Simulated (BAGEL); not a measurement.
# One shape, several levels: CH2BF2 (SMILES [CH2]B(F)F)

We compute a comparison of 5 runs (UHF/STO-3G, UHF/3-21G, UHF/6-31G*, UHF/def2-SVP, UHF/6-311G**) of CH2BF2. 

The calculation is run with BAGEL 1.2.2.

6 further runs of the same task are left out: 1 that didn't finish, 5 set aside as unsound or not needed.

### Step 1. The system as given

CH2BF2 has 6 atoms, charge 0, and is taken as a doublet. SMILES: `[CH2]B(F)F`. The shape is that of a GFN2-xTB optimisation.

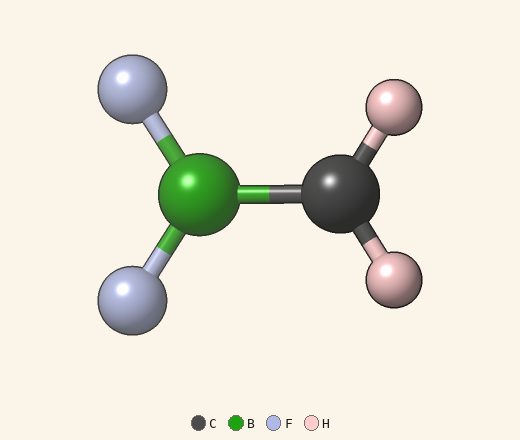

The structure, seen from a chosen angle (carbon dark grey, boron green, fluorine light blue, hydrogen pink).

### Step 2. The energy at UHF/STO-3G (density fitting with qzvpp-jkfit) (run 1)

input.json reads:

```json
{ "bagel" : [

{
  "title" : "molecule",
  "basis" : "sto-3g",
  "df_basis" : "qzvpp-jkfit",
  "angstrom" : true,
  "geometry" : [
    { "atom" : "C", "xyz" : [   -0.430490,    0.632730,   -0.252070 ] },
    { "atom" : "B", "xyz" : [    0.378110,   -0.555990,    0.221080 ] },
    { "atom" : "F", "xyz" : [    0.367530,   -0.981520,    1.477540 ] },
    { "atom" : "F", "xyz" : [    1.159170,   -1.264020,   -0.583880 ] },
    { "atom" : "H", "xyz" : [   -0.413650,    0.970040,   -1.273050 ] },
    { "atom" : "H", "xyz" : [   -1.060670,    1.198760,    0.410380 ] }
  ]
},
{
  "title" : "uhf",
  "nopen" : 1
},
{
  "title" : "print",
  "file" : "orbitals.molden",
  "orbitals" : true
}

]}
```

Started as:

```sh
$ BAGEL_NUM_THREADS=1 BAGEL input.json > input.out
```

Standard output:

```text
* using 1 threads per process

  ===============================================================
  ===============================================================

  *** Geometry ***

  { "atom" : "C", "xyz" : [     -0.813508,      1.195686,     -0.476343 ] },
  { "atom" : "B", "xyz" : [      0.714524,     -1.050669,      0.417781 ] },
  { "atom" : "F", "xyz" : [      0.694531,     -1.854804,      2.792146 ] },
  { "atom" : "F", "xyz" : [      2.190514,     -2.388652,     -1.103373 ] },
  { "atom" : "H", "xyz" : [     -0.781685,      1.833110,     -2.405716 ] },
  { "atom" : "H", "xyz" : [     -2.004376,      2.265328,      0.775506 ] },

  Number of auxiliary basis functions:      340

  Since a DF basis is specified, we compute 2- and 3-index integrals:
    o Being stored without compression. Storage requirement is 0.001 GB

  Number of basis functions:       22
  Number of electrons      :       31

    * METHOD: MOLECULE                             0.06

  *** Open-shell HF ***

  === Nuclear Repulsion ===
   103.1880305328

      * DIIS with orbital gradients will be used.

  === UHF iteration (sto-3g) ===
      0       -258.99927301          0.04642506           0.01
      1       -259.08694315          0.01121179           0.01
      2       -259.09276138          0.00283049           0.01
[... 9 lines of this table left out ...]
     12       -259.09381404          0.00000001           0.01
    * SCF iteration converged.

    * S^2 (UHF) is 0.7611

    * Permanent dipole moment:
           (    0.227233,    -0.334784,     0.133397) a.u.

    * METHOD: UHF                                  0.18

    * METHOD: PRINT                                0.00

  ===============================================================
```

It took 0.36 s on 1 thread of Arm Neoverse V2, shared host.

### Step 3. A single-point energy at UHF/3-21G (density fitting with qzvpp-jkfit) (run 2)

hf.json reads:

```json
{ "bagel": [

{
  "title": "molecule",
  "basis": "3-21g",
  "df_basis": "qzvpp-jkfit",
  "angstrom": "true",
  "geometry": [
    { "atom": "C", "xyz": [   -0.430490,    0.632730,   -0.252070 ] },
    { "atom": "B", "xyz": [    0.378110,   -0.555990,    0.221080 ] },
    { "atom": "F", "xyz": [    0.367530,   -0.981520,    1.477540 ] },
    { "atom": "F", "xyz": [    1.159170,   -1.264020,   -0.583880 ] },
    { "atom": "H", "xyz": [   -0.413650,    0.970040,   -1.273050 ] },
    { "atom": "H", "xyz": [   -1.060670,    1.198760,    0.410380 ] }
  ]
},
{ "title": "uhf", "nopen": 1 },
{ "title": "print", "file": "orbitals.molden", "orbitals": "true" }

]}
```

Started as:

```sh
$ BAGEL_NUM_THREADS=1 BAGEL hf.json > hf.out
```

Standard output:

```text
* using 1 threads per process

  ===============================================================
  ===============================================================

  *** Geometry ***

  { "atom" : "C", "xyz" : [     -0.813508,      1.195686,     -0.476343 ] },
  { "atom" : "B", "xyz" : [      0.714524,     -1.050669,      0.417781 ] },
  { "atom" : "F", "xyz" : [      0.694531,     -1.854804,      2.792146 ] },
  { "atom" : "F", "xyz" : [      2.190514,     -2.388652,     -1.103373 ] },
  { "atom" : "H", "xyz" : [     -0.781685,      1.833110,     -2.405716 ] },
  { "atom" : "H", "xyz" : [     -2.004376,      2.265328,      0.775506 ] },

  Number of auxiliary basis functions:      340

  Since a DF basis is specified, we compute 2- and 3-index integrals:
    o Being stored without compression. Storage requirement is 0.004 GB

  Number of basis functions:       40
  Number of electrons      :       31

    * METHOD: MOLECULE                             0.07

  *** Open-shell HF ***

  === Nuclear Repulsion ===
   103.1880305328

      * DIIS with orbital gradients will be used.

  === UHF iteration (3-21g) ===
      0       -261.15473265          0.06540596           0.02
      1       -261.25519070          0.03640154           0.02
      2       -261.27786799          0.01993505           0.02
[... 11 lines of this table left out ...]
     14       -261.28778470          0.00000001           0.02
    * SCF iteration converged.

    * S^2 (UHF) is 0.7576

    * Permanent dipole moment:
           (    0.496807,    -0.731592,     0.291294) a.u.

    * METHOD: UHF                                  0.37

    * METHOD: PRINT                                0.00

  ===============================================================
```

Run time: 0.57 s. Hardware: 1 thread of Arm Neoverse V2, shared host.

Runs 3 to 4 aren't shown in full; the table further down has their settings and results.

### Step 4. The energy at UHF/6-311G(d,p) (density fitting with qzvpp-jkfit) (run 5)

job.json reads:

```json
{ "bagel" : [

{
  "title" : "molecule",
  "basis" : "6-311gss.json",
  "df_basis" : "qzvpp-jkfit",
  "geometry" : [
    { "atom" : "C", "xyz" : [    -0.81350820,     1.19568641,    -0.47634326 ] },
    { "atom" : "B", "xyz" : [     0.71452434,    -1.05066883,     0.41778065 ] },
    { "atom" : "F", "xyz" : [     0.69453104,    -1.85480399,     2.79214594 ] },
    { "atom" : "F", "xyz" : [     2.19051383,    -2.38865162,    -1.10337329 ] },
    { "atom" : "H", "xyz" : [    -0.78168521,     1.83310993,    -2.40571584 ] },
    { "atom" : "H", "xyz" : [    -2.00437581,     2.26532809,     0.77550581 ] }
  ]
},

{ "title" : "uhf", "nopen" : 1 },

{ "title" : "print", "file" : "orbitals.molden", "orbitals" : "true" }

]}
```

The basis set 6-311G** is read from a file made from the Basis Set Exchange's data (not shown).

Started as:

```sh
$ BAGEL_NUM_THREADS=1 BAGEL job.json > job.out
```

Standard output:

```text
* using 1 threads per process

  ===============================================================
  ===============================================================

  *** Geometry ***

  { "atom" : "C", "xyz" : [     -0.813508,      1.195686,     -0.476343 ] },
  { "atom" : "B", "xyz" : [      0.714524,     -1.050669,      0.417781 ] },
  { "atom" : "F", "xyz" : [      0.694531,     -1.854804,      2.792146 ] },
  { "atom" : "F", "xyz" : [      2.190514,     -2.388652,     -1.103373 ] },
  { "atom" : "H", "xyz" : [     -0.781685,      1.833110,     -2.405716 ] },
  { "atom" : "H", "xyz" : [     -2.004376,      2.265328,      0.775506 ] },

  Number of auxiliary basis functions:      340

  Since a DF basis is specified, we compute 2- and 3-index integrals:
    o Being stored without compression. Storage requirement is 0.019 GB

  Number of basis functions:       84
  Number of electrons      :       31

    * METHOD: MOLECULE                             0.10

  *** Open-shell HF ***

  === Nuclear Repulsion ===
   103.1880305275

      * DIIS with orbital gradients will be used.

  === UHF iteration (6-311gss.json) ===
      0       -262.55271037          0.05819793           0.05
      1       -262.69503091          0.03588089           0.05
      2       -262.73767193          0.02193791           0.05
[... 11 lines of this table left out ...]
     14       -262.76260151          0.00000001           0.05
    * SCF iteration converged.

    * S^2 (UHF) is 0.7578

    * Permanent dipole moment:
           (    0.474522,    -0.698712,     0.278314) a.u.

    * METHOD: UHF                                  0.89

    * METHOD: PRINT                                0.01

  ===============================================================
```

It took 1.1 s on 1 thread of Arm Neoverse V2, shared host.

### Step 5. The series

```tsv
run	level	energy (Eh)	dipole moment (D)	⟨S²⟩	wall time
1	UHF/STO-3G (density fitting with qzvpp-jkfit)	-259.093814	1.08	0.761	0.36 s
2	UHF/3-21G (density fitting with qzvpp-jkfit)	-261.287785	2.37	0.758	0.57 s
3	UHF/6-31G* (density fitting with qzvpp-jkfit, spherical functions)	-262.689630	2.12	0.758	0.81 s
4	UHF/def2-SVP (density fitting with qzvpp-jkfit)	-262.486596	2.26	0.757	0.85 s
5	UHF/6-311G** (density fitting with qzvpp-jkfit)	-262.762602	2.26	0.758	1.1 s
```

### Step 6. Summary of results

| quantity | value |
| --- | --- |
| run 5: total energy | -262.76260 Eh |
| run 5: dipole moment | 2.26 D |
| run 5: ⟨S²⟩ | 0.758 |

**Reading.** The dipole moment (its size) runs from 1.08 D (UHF/STO-3G) to 2.37 D (UHF/3-21G). In run 1 the basis is minimal, so the values are rough. All runs together took 3.7 s, the longest 1.1 s.
